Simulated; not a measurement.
# Al3P2: one candidate structure, part 2 of 2

Aim: relax Al3P2 from this start, random cell without symmetry, and see where it ends.

DFT PBE, scalar-relativistic, plane waves, PAW. The steps go on from the part before.

### 3 Full relaxation

input.yaml

```yaml
crystal:
  lattice:
    - [3.7563785994, 0.0, 0.0]
    - [0.2218392223, 4.7521552971, 0.0]
    - [0.3590629483, 2.1551906871, 5.5174972179]
  atoms:
    - { symbol: Al, position: [0.1265461298, 0.3583201005, 0.8592725454] }
    - { symbol: Al, position: [0.0018932751, 0.7956965544, 0.1421321591] }
    - { symbol: Al, position: [0.4327339934, 0.1180994535, 0.5360621254] }
    - { symbol: P, position: [0.5244643278, 0.4786941389, 0.1272363574] }
    - { symbol: P, position: [0.9480003703, 0.8089063994, 0.541780507] }
basis:
  ecutwfc: 420
kpoints:
  mp_grid: { grid: [10, 8, 8] }
hamiltonian:
  xc: pbe
scf:
  occupations: { method: gaussian, width: 0.1 }
output:
  forces: true
  stress: true
  eigenvalues: true
relax:
  adjacent_minimum: "off"
  f_tol: 0.01
  max_steps: 80
  cell: { stress_tol: 0.05 }
```

Started as:

```sh
> dft run input.yaml --threads 1 --pin off --max-ram 2560MiB --backend cpu --events-out ev --progress --plain --runs-dir out
```

The program printed:

```text
Warning: RAYON_NUM_THREADS=1 ignored (pool sized by the plan → 1); use --threads N
Engine: dft, x86_64-unknown-linux-gnu
Pseudopotentials: kind: paw
Pseudopotential: Al, paw, valence charge 3, recommended cutoff 420 eV (normal), Al.paw
Pseudopotential: P, paw, valence charge 5, recommended cutoff 420 eV (normal), P.paw
Functional definition: PBE
  parameter kappa = 0.804
  parameter beta = 0.06672455060314922
  exchange = pbe_x(kappa = kappa, mu = beta*pi^2/3)
  correlation = pbe_c(beta = beta)
Crystal: 5 atoms, lattice volume = 98.492 Å³
Basis set: ecut = 420 eV, 1917 PW (Γ), exchange–correlation on 54×64×80 points (8 copies of the dense FFT grid, shifted against one another)
Bands: 15, of which v1, the nominal top of the filled ones, is band 10 counted from 1 (9 counted from 0)
Symmetry: 1 space group operations
Space group: P1 (ITA 1), of the structure as read, at distance tolerance 4.6e-5 Å
k-points: 324 of 640 (time reversal used)
Non-local potential: Al, projectors of the file, l = 0: 2, l = 1: 2, l = 2: 1
Non-local potential: P, projectors of the file, l = 0: 2, l = 1: 2, l = 2: 2
PAW form: soft (Blöchl's): semilocal exchange-correlation on the pseudo side does not see the compensation charge
PAW one-centre angular grid: Al, 110 points (default); XC on 64 Gauss nodes
PAW one-centre angular grid: P, 110 points (default); XC on 64 Gauss nodes
Initial density: superposition of atomic densities (neutral atoms: chi_scale 0, normalization atom), corrected by the library's trained network
Initial wavefunctions: pseudopotential atomic-orbital guess
Functional: x = pbe(κ = 0.804, μ = 0.2195149727645171), c = pbe(β = 0.06672455060314922)
SCF iter   1: F=—  HF=-3124.899288 eV  |F-HF|=—  |Δ(HF+E_count)|=         —  Δρ=2.75e-3  dr2=1.14e-2  ethr=1.77e-3  ⟨swp⟩=8.3  Hψ=37659  notcnv=0
preconditioner: auto → Kerker (q_TF=auto, 2.074 Å⁻¹)  [metal: Δε(μ)=0.003 eV  Ē_g=7.895 eV  σ=0.100 eV  W_gap=0.02  n_scr=12 (ndim 8)  ℏωp=16.3 eV  f_vac=0.000  D(μ)=1.63/eV (n_scr^D=8)]
SCF iter   2: F=—  HF=-3124.897689 eV  |F-HF|=—  |Δ(HF+E_count)|=   1.60e-3  Δρ=1.56e-3  dr2=3.44e-3  ethr=6.02e-5  ⟨swp⟩=1.8  Hψ=8934  notcnv=0
SCF iter   3: F=—  HF=-3124.897330 eV  |F-HF|=—  |Δ(HF+E_count)|=   3.59e-4  Δρ=2.58e-4  dr2=8.28e-5  ethr=1.81e-5  ⟨swp⟩=2.7  Hψ=7459  notcnv=0
SCF iter   4: F=—  HF=-3124.897274 eV  |F-HF|=—  |Δ(HF+E_count)|=   5.56e-5  Δρ=6.09e-5  dr2=6.08e-6  ethr=4.36e-7  ⟨swp⟩=2.6  Hψ=7150  notcnv=0
SCF iter   5: F=—  HF=-3124.897275 eV  |F-HF|=—  |Δ(HF+E_count)|=   1.16e-6  Δρ=1.57e-5  dr2=3.62e-7  ethr=3.20e-8  ⟨swp⟩=2.5  Hψ=7634  notcnv=0
SCF iter   6: F=-3124.897275 eV  HF=-3124.897275 eV  |F-HF|=7.45e-9  |Δ(HF+E_count)|=   8.24e-8  Δρ=3.38e-6  dr2=2.10e-8  ethr=5.26e-10  ⟨swp⟩=10.2  Hψ=28626  notcnv=0
SCF 1 converged in 6 iterations: F = -3124.897275 eV  dr2 = 2.10e-8
relax step   1: F+E_penalty+E_count = -3124.89727543 eV  Δ(F+E_penalty+E_count) = +0.000e0 eV  max|allowed force component| = 9.114e-2 eV/Å  Δτ_max = 0.0000 Å  P = -0.083 GPa  Ω = 98.492 Å³  (6 SCF iters, dr2 threshold 1.00e-7 eV, accepted)
Crystal: 5 atoms, lattice volume = 98.418 Å³
Basis set: ecut = 420 eV, 1907 PW (Γ), exchange–correlation on 54×64×80 points (8 copies of the dense FFT grid, shifted against one another)
Initial density: handed on by an earlier stage of this run
Initial wavefunctions: those handed on with the density
iter 1 solved again at ethr=1.50e-5 eV; its pass at ethr=3.10e-3 eV (dr2=2.85e-3 eV) is discarded
SCF iter   1: F=—  HF=-3124.905813 eV  |F-HF|=—  |Δ(HF+E_count)|=         —  Δρ=1.48e-3  dr2=2.93e-3  ethr=1.50e-5  ⟨swp⟩=2.0  Hψ=37822  notcnv=0
preconditioner: auto → Kerker (q_TF=auto, 2.074 Å⁻¹)  [metal: Δε(μ)=0.005 eV  Ē_g=7.906 eV  σ=0.100 eV  W_gap=0.03  n_scr=10 (ndim 8)  ℏωp=16.3 eV  f_vac=0.000  D(μ)=1.68/eV (n_scr^D=8)]
SCF iter   2: F=—  HF=-3124.905386 eV  |F-HF|=—  |Δ(HF+E_count)|=   4.27e-4  Δρ=8.99e-4  dr2=1.11e-3  ethr=1.50e-5  ⟨swp⟩=1.3  Hψ=5035  notcnv=0
SCF iter   3: F=—  HF=-3124.905159 eV  |F-HF|=—  |Δ(HF+E_count)|=   2.28e-4  Δρ=1.14e-4  dr2=1.46e-5  ethr=5.84e-6  ⟨swp⟩=2.8  Hψ=8286  notcnv=0
SCF iter   4: F=—  HF=-3124.905085 eV  |F-HF|=—  |Δ(HF+E_count)|=   7.37e-5  Δρ=2.50e-5  dr2=8.84e-7  ethr=7.70e-8  ⟨swp⟩=2.4  Hψ=7724  notcnv=0
SCF iter   5: F=-3124.905085 eV  HF=-3124.905085 eV  |F-HF|=2.09e-8  |Δ(HF+E_count)|=   2.60e-7  Δρ=6.44e-6  dr2=4.98e-8  ethr=2.63e-9  ⟨swp⟩=7.7  Hψ=26770  notcnv=0
SCF 2 converged in 5 iterations: F = -3124.905085 eV  dr2 = 4.98e-8
relax step   2: F+E_penalty+E_count = -3124.90508532 eV  Δ(F+E_penalty+E_count) = -7.810e-3 eV  max|allowed force component| = 8.907e-2 eV/Å  Δτ_max = 0.0157 Å  P = -0.115 GPa  Ω = 98.418 Å³  energy of the carried Pulay correction = +1.556e-5 eV  (5 SCF iters, dr2 threshold 5.00e-7 eV, accepted)
Crystal: 5 atoms, lattice volume = 98.371 Å³
Basis set: ecut = 420 eV, 1909 PW (Γ), exchange–correlation on 54×64×80 points (8 copies of the dense FFT grid, shifted against one another)
iter 1 solved again at ethr=1.18e-6 eV; its pass at ethr=3.10e-3 eV (dr2=2.25e-4 eV) is discarded
SCF iter   1: F=—  HF=-3124.907324 eV  |F-HF|=—  |Δ(HF+E_count)|=         —  Δρ=4.62e-4  dr2=2.57e-4  ethr=1.18e-6  ⟨swp⟩=3.5  Hψ=37546  notcnv=0
preconditioner: auto → Kerker (q_TF=auto, 2.074 Å⁻¹)  [metal: Δε(μ)=0.002 eV  Ē_g=7.908 eV  σ=0.100 eV  W_gap=0.01  n_scr=10 (ndim 8)  ℏωp=16.3 eV  f_vac=0.000  D(μ)=1.66/eV (n_scr^D=8)]
SCF iter   2: F=—  HF=-3124.907220 eV  |F-HF|=—  |Δ(HF+E_count)|=   1.03e-4  Δρ=2.82e-4  dr2=9.56e-5  ethr=1.18e-6  ⟨swp⟩=1.0  Hψ=4886  notcnv=0
SCF iter   3: F=—  HF=-3124.907208 eV  |F-HF|=—  |Δ(HF+E_count)|=   1.24e-5  Δρ=3.82e-5  dr2=1.78e-6  ethr=5.03e-7  ⟨swp⟩=2.7  Hψ=7923  notcnv=0
SCF iter   4: F=-3124.907208 eV  HF=-3124.907208 eV  |F-HF|=1.35e-7  |Δ(HF+E_count)|=   6.30e-8  Δρ=1.13e-5  dr2=2.51e-7  ethr=2.61e-9  ⟨swp⟩=7.7  Hψ=27052  notcnv=0
SCF 3 converged in 4 iterations: F = -3124.907208 eV  dr2 = 2.51e-7
relax step   3: F+E_penalty+E_count = -3124.90720791 eV  Δ(F+E_penalty+E_count) = -2.123e-3 eV  max|allowed force component| = 4.314e-2 eV/Å  Δτ_max = 0.0079 Å  P = -0.035 GPa  Ω = 98.371 Å³  energy of the carried Pulay correction = +2.533e-5 eV  (4 SCF iters, dr2 threshold 4.96e-7 eV, accepted)
[... from here on, the SCF cycles and remarks between the steps are left out ...]
relax step   4: F+E_penalty+E_count = -3124.91574391 eV  Δ(F+E_penalty+E_count) = -8.536e-3 eV  max|allowed force component| = 5.562e-2 eV/Å  Δτ_max = 0.0591 Å  P = +0.123 GPa  Ω = 98.589 Å³  energy of the carried Pulay correction = -2.014e-5 eV  (6 SCF iters, dr2 threshold 1.16e-7 eV, accepted)
relax step   5: F+E_penalty+E_count = -3124.92099993 eV  Δ(F+E_penalty+E_count) = -5.256e-3 eV  max|allowed force component| = 7.441e-2 eV/Å  Δτ_max = 0.0262 Å  P = +0.090 GPa  Ω = 98.913 Å³  energy of the carried Pulay correction = -8.778e-5 eV  (5 SCF iters, dr2 threshold 3.51e-7 eV, accepted)
relax step   6: F+E_penalty+E_count = -3124.95717811 eV  Δ(F+E_penalty+E_count) = -3.618e-2 eV  max|allowed force component| = 3.127e-1 eV/Å  Δτ_max = 0.1782 Å  P = -0.187 GPa  Ω = 100.908 Å³  energy of the carried Pulay correction = -4.988e-4 eV  (6 SCF iters, dr2 threshold 3.46e-7 eV, accepted)
relax step   7: F+E_penalty+E_count = -3124.91343925 eV  Δ(F+E_penalty+E_count) = +4.374e-2 eV  max|allowed force component| = 1.017e0 eV/Å  Δτ_max = 0.1844 Å  P = -0.787 GPa  Ω = 102.405 Å³  energy of the carried Pulay correction = -8.019e-4 eV  (6 SCF iters, dr2 threshold 5.00e-7 eV, rejected (line search))
relax step   8: F+E_penalty+E_count = -3125.01033915 eV  Δ(F+E_penalty+E_count) = -5.316e-2 eV  max|allowed force component| = 2.101e-1 eV/Å  Δτ_max = 0.0955 Å  P = -0.131 GPa  Ω = 100.409 Å³  energy of the carried Pulay correction = -3.968e-4 eV  (9 SCF iters, accepted)
relax step   9: F+E_penalty+E_count = -3125.03559543 eV  Δ(F+E_penalty+E_count) = -2.526e-2 eV  max|allowed force component| = 7.503e-2 eV/Å  Δτ_max = 0.1000 Å  P = -0.028 GPa  Ω = 99.555 Å³  energy of the carried Pulay correction = -2.210e-4 eV  (5 SCF iters, dr2 threshold 5.00e-7 eV, accepted)
relax step  10: F+E_penalty+E_count = -3125.03766982 eV  Δ(F+E_penalty+E_count) = -2.074e-3 eV  max|allowed force component| = 2.081e-2 eV/Å  Δτ_max = 0.0257 Å  P = -0.047 GPa  Ω = 99.339 Å³  energy of the carried Pulay correction = -1.762e-4 eV  (5 SCF iters, dr2 threshold 3.52e-7 eV, accepted)
relax step  11: F+E_penalty+E_count = -3125.03817852 eV  Δ(F+E_penalty+E_count) = -5.087e-4 eV  max|allowed force component| = 1.295e-2 eV/Å  Δτ_max = 0.0041 Å  P = -0.037 GPa  Ω = 99.295 Å³  energy of the carried Pulay correction = -1.672e-4 eV  (4 SCF iters, dr2 threshold 2.76e-7 eV, accepted)
relax step  12: F+E_penalty+E_count = -3125.03823440 eV  Δ(F+E_penalty+E_count) = -5.588e-5 eV  max|allowed force component| = 9.674e-4 eV/Å  Δτ_max = 0.0018 Å  P = -0.001 GPa  Ω = 99.268 Å³  energy of the carried Pulay correction = -1.616e-4 eV  (4 SCF iters, dr2 threshold 2.77e-8 eV, accepted)
relax step  13: F+E_penalty+E_count = -3125.04376057 eV  Δ(F+E_penalty+E_count) = -5.526e-3 eV  max|allowed force component| = 1.301e-3 eV/Å  Δτ_max = 0.0000 Å  P = +0.074 GPa  Ω = 99.268 Å³  stress off target by 1.78e-1 GPa  SCF on the basis re-selected at this cell (its energy is not comparable with the rows above)  (5 SCF iters)
relax step  14: F+E_penalty+E_count = -3125.04389931 eV  Δ(F+E_penalty+E_count) = -1.387e-4 eV  max|allowed force component| = 3.320e-3 eV/Å  Δτ_max = 0.0034 Å  P = +0.009 GPa  Ω = 99.343 Å³  energy of the carried Pulay correction = -1.795e-5 eV  (4 SCF iters, dr2 threshold 7.94e-8 eV, accepted)
iter 1 solved again at ethr=8.28e-8 eV; its pass at ethr=3.10e-3 eV (dr2=1.57e-5 eV) is discarded
SCF iter   1: F=—  HF=-3125.043918 eV  |F-HF|=—  |Δ(HF+E_count)|=         —  Δρ=4.67e-6  dr2=2.71e-8  ethr=8.28e-8  ⟨swp⟩=4.3  Hψ=54010  notcnv=0
preconditioner: auto → Kerker (q_TF=auto, 2.071 Å⁻¹)  [metal: Δε(μ)=0.015 eV  Ē_g=7.862 eV  σ=0.100 eV  W_gap=0.08  n_scr=10 (ndim 8)  ℏωp=16.2 eV  f_vac=0.000  D(μ)=0.71/eV (n_scr^D=0)]
SCF iter   2: F=—  HF=-3125.043919 eV  |F-HF|=—  |Δ(HF+E_count)|=   9.98e-7  Δρ=2.87e-6  dr2=1.28e-8  ethr=1.43e-10  ⟨swp⟩=3.1  Hψ=9844  notcnv=0
SCF iter   3: F=—  HF=-3125.043919 eV  |F-HF|=—  |Δ(HF+E_count)|=   9.53e-9  Δρ=9.83e-7  dr2=1.84e-9  ethr=6.73e-11  ⟨swp⟩=2.1  Hψ=7505  notcnv=0
SCF iter   4: F=—  HF=-3125.043919 eV  |F-HF|=—  |Δ(HF+E_count)|=  3.81e-10  Δρ=4.47e-7  dr2=1.90e-10  ethr=9.68e-12  ⟨swp⟩=2.1  Hψ=7983  notcnv=0
SCF iter   5: F=-3125.043919 eV  HF=-3125.043919 eV  |F-HF|=5.00e-12  |Δ(HF+E_count)|=  1.28e-10  Δρ=1.39e-7  dr2=2.25e-11  ethr=1.00e-12  ⟨swp⟩=7.1  Hψ=23635  notcnv=0
SCF 15 converged in 5 iterations: F = -3125.043919 eV  dr2 = 2.25e-11
relax step  15: F+E_penalty+E_count = -3125.04391881 eV  Δ(F+E_penalty+E_count) = -1.951e-5 eV  max|allowed force component| = 3.290e-3 eV/Å  Δτ_max = 0.0000 Å  P = +0.009 GPa  Ω = 99.343 Å³  stress off target by 2.45e-2 GPa  SCF on the basis re-selected at this cell (its energy is not comparable with the rows above)  (5 SCF iters)
basis re-selected at this cell: Δ(F+E_penalty+E_count) = -1.951e-5 eV, ΔP = +0.000 GPa vs the last step (what re-selecting the basis moved, of the pressure what is left beyond the Pulay correction that the steps carried, after the strain that the cell walked since its last selection, with what the two solves' SCF thresholds leave and, on support functions, any second-order correction that the steps lacked; it is no measure of the basis error at this ecutwfc). This SCF's stress stands 2.45e-2 GPa from its target on what of the cell is left free (relax.cell.stress_tol is 5.00e-2 GPa) and its largest allowed force component is 3.29e-3 eV/Å (relax.f_tol is 1.00e-2 eV/Å): within both
SCF converged after 5 iterations
Free energy (F): -3125.043919 eV
Harris-Foulkes:  -3125.043919 eV  (|F-HF|=5.00e-12)
Internal energy: -3125.040374 eV  (E = F + TS)
E sigma→0 (E₀):  -3125.042146 eV
Entropy (-TS):   -0.003545 eV (-0.709 meV/atom)
Fermi energy:    6.068982 eV
--- Per-component energies (eV) ---
  E_band       = 21.462881
  E_kinetic    = 206.647195
  E_local      = -155.769940  (includes V_loc(G=0)·N_el)
  E_nonlocal   = 99.572456
  E_hartree    = 51.881504
  E_xc         = -240.840170
  E_vxc        = -206.560580  (∫ρ·V_xc dr)
  E_paw        = -2540.889697  (= ΣΔE_a)
  E_vpaw       = -26.189261  (= ΣTr[D̂ρ^β])
  E_aug_tail   = -0.000000  (compensation charges beyond the density's cutoff)
  E_ewald      = -545.641722
  E_smearing   = -0.003545  (= −TS)
  E_closure    = 0.000000  (closes the sum)
  Σ components = -3125.043919   (vs F -3125.043919, Δ=0.00e0)
--- Forces (eV/Å), atoms counted from 1 ---
  atom   1  Al    -0.00000475     0.00077861    -0.00007374
  atom   2  Al    -0.00139936     0.00084932     0.00213963
  atom   3  Al     0.00158156     0.00091531    -0.00196204
  atom   4  P      0.00229208    -0.00138964     0.00318639
  atom   5  P     -0.00246839    -0.00115429    -0.00329029
  max |Σ_I F_I| component: 1.13e-6 eV/Å
--- Stress (GPa, compression-positive) ---
        0.019345      -0.005189      -0.007810
       -0.005186       0.011565       0.003186
       -0.007797       0.003182      -0.003392
  P = ⅓ Tr σ = 0.0092 GPa (0.092 kbar)
--- Band table (eV; the first three rows and the last of 324) ---
  k-point 0: bands = ["-6.1367", "-3.6890", "0.5425", "1.2246", "1.8624", "2.4898", "2.7853", "3.7993", "5.1007", "7.4551", "7.9209", "8.8616", "9.9999", "10.8758", "11.3260"]
  k-point 1: bands = ["-6.0764", "-3.8274", "0.4066", "1.1065", "2.0350", "2.6094", "3.2035", "3.8305", "5.0862", "7.2553", "7.7036", "8.8106", "9.8291", "10.7590", "11.2952"]
  k-point 2: bands = ["-5.9013", "-4.1760", "0.1116", "0.9925", "2.3285", "3.1981", "3.7297", "4.1378", "5.0396", "6.5066", "7.7859", "8.3022", "9.5196", "10.6251", "11.0399"]
  k-point 323: bands = ["-4.3884", "-3.9258", "-0.2353", "0.4013", "0.9910", "2.0682", "2.6683", "3.0751", "4.4898", "5.8974", "7.6078", "9.3863", "9.5003", "10.3264", "11.3073"]
--- Relaxed structure (13 steps of the walk, 12 accepted, 2 SCFs on fresh bases) ---
  F+E_penalty+E_count = -3125.04391881 eV   max|allowed force component| = 3.290e-3 eV/Å   (the final SCF, on the basis selected at the relaxed cell)
  cell:  # Å, volume = 99.3434 Å³
    - [3.7782109253492533, -0.08224801786944917, -0.36451189346410673]
    - [0.11907745924279564, 4.984879654384432, 0.09839210788354508]
    - [-0.22144678552956165, 2.3943085955487127, 5.345971724254441]
  atoms:
    - { symbol: Al, position: [0.20674933087168884, 0.3398302368554727, 0.8413339972333981] }
    - { symbol: Al, position: [-0.07944686504295762, 0.8124624322509675, 0.11300017027913374] }
    - { symbol: Al, position: [0.492819292547177, 0.08415250731367957, 0.5695502349034032] }
    - { symbol: P, position: [0.430067204056165, 0.50328726448332, 0.15801380690413266] }
    - { symbol: P, position: [0.9834491339679265, 0.8199842057965603, 0.5245854849799325] }
```

It took 6.1 min on 1 thread of Intel Xeon 6975P-C (Granite Rapids), shared host; peak memory 0.78 GiB.

Relaxation path:

```csv
step,E - E(step 1) (eV/cell),largest force component (eV/Å),pressure (GPa),volume (Å³)
1,0.0000,0.0911,-0.08,98.49
2,-0.0078,0.0891,-0.11,98.42
3,-0.0099,0.0431,-0.04,98.37
4,-0.0185,0.0556,0.12,98.59
5,-0.0237,0.0744,0.09,98.91
6,-0.0599,0.3127,-0.19,100.91
7,-0.0162,1.0168,-0.79,102.40
8,-0.1131,0.2101,-0.13,100.41
9,-0.1383,0.0750,-0.03,99.56
10,-0.1404,0.0208,-0.05,99.34
11,-0.1409,0.0129,-0.04,99.30
12,-0.1410,0.0010,0.00,99.27
13,-0.1465,0.0013,0.07,99.27
14,-0.1466,0.0033,0.01,99.34
15,-0.1466,0.0033,0.01,99.34
```

Step 1 is the start. Steps 13, 15 each repeat the geometry before them on a plane-wave basis chosen anew, so the energy can jump there without any move. Step 7 was tried and not accepted.

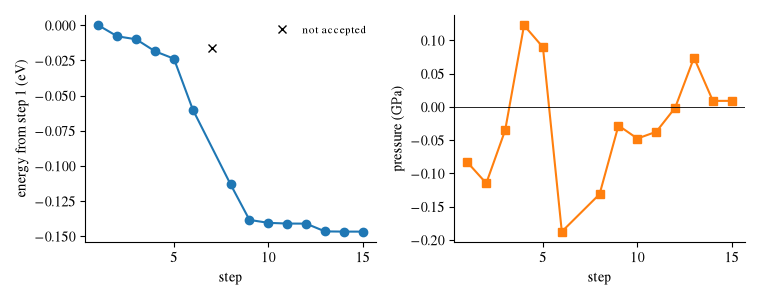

Energy and pressure along the relaxation.

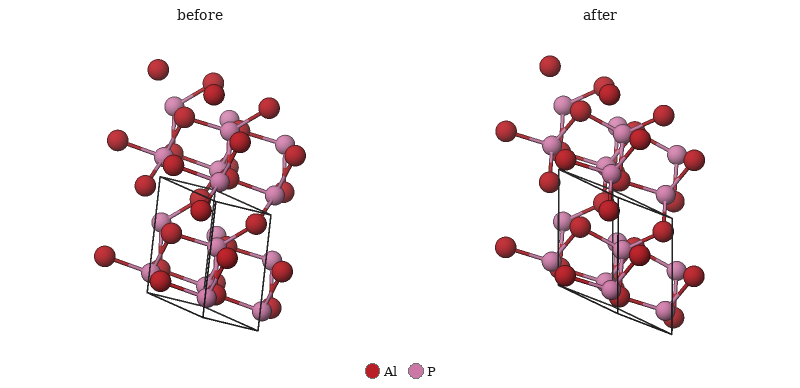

The structure before (left) and after (right) the relaxation, drawn at the same scale.

|  | before | after | change |
| --- | --- | --- | --- |
| a (Å) | 3.756 | 3.797 | +1.1 % |
| b (Å) | 4.757 | 4.987 | +4.8 % |
| c (Å) | 5.934 | 5.862 | -1.2 % |
| α (°) | 68.56 | 64.83 | -5.4 % |
| β (°) | 86.53 | 97.70 | +12.9 % |
| γ (°) | 87.33 | 89.99 | +3.0 % |
| volume (Å³/atom) | 19.70 | 19.87 | +0.9 % |
| shortest distance (Å) | 2.370 | 2.386 | +0.7 % |
| space group (0.01 Å) | P1 | C2 | changed |

### 4 Results

This closing draws on all 2 parts. Changes of volume or cell count from the first structure of part 1.

Formation energies count from the elements, computed with the same settings in runs not shown here.

| quantity | value |
| --- | --- |
| cell (conventional) | a = 10.610 Å, b = 4.987 Å, c = 3.797 Å, α = 90.00°, β = 98.52°, γ = 90.00° |
| space group | C2 (No. 5) |
| volume | 19.87 Å³/atom |
| gap on the mesh | none (metal) |
| formation energy from the elements | -0.236 eV/atom |

The structure ended in another space group than at the start: P1 to C2. With -0.24 eV/atom it lies under the elements, which doesn't yet make it stable against other compounds of them.
